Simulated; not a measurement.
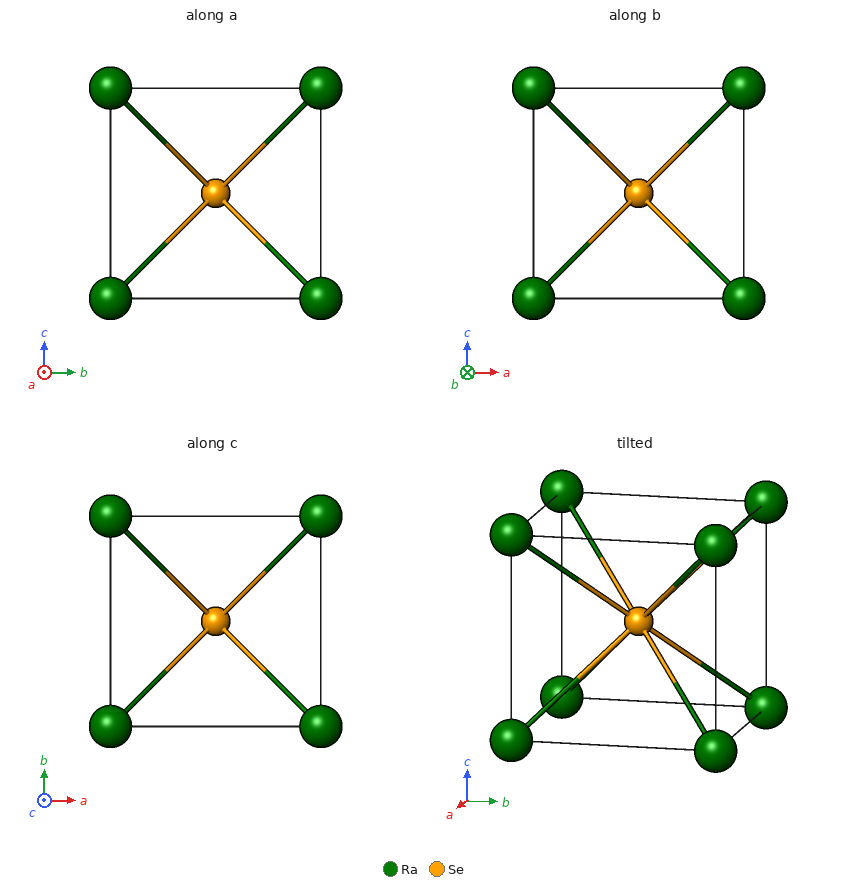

View along the a axis, along the b axis, along the c axis and slightly off an axis, drawn as a ball-and-stick model. Lines trace the edges of the conventional unit cell.

Lattice parameters: a = 4.222 Å, b = 4.222 Å, c = 4.222 Å, α = 90.00°, β = 90.00°, γ = 90.00°. Put a along x and b in the xy plane.

### Give the structure in the form of a POSCAR file.

```
Ra Se
1.0
     4.222    0.000    0.000
     0.000    4.222    0.000
     0.000    0.000    4.222
Ra Se
1 1
Direct
  0.0000 0.0000 0.0000
  0.5000 0.5000 0.5000
```

Source of the structure: a structure type filled with these elements by a generator (whether the compound takes this form wasn't checked). The cell was then strained or its atoms displaced on purpose. An electronic-structure calculation with the program was run on it.

The PBE single point behind this (2 atoms in its input) took 4.3 s (wall time) on 2 threads (processor not recorded). The program was a development build.
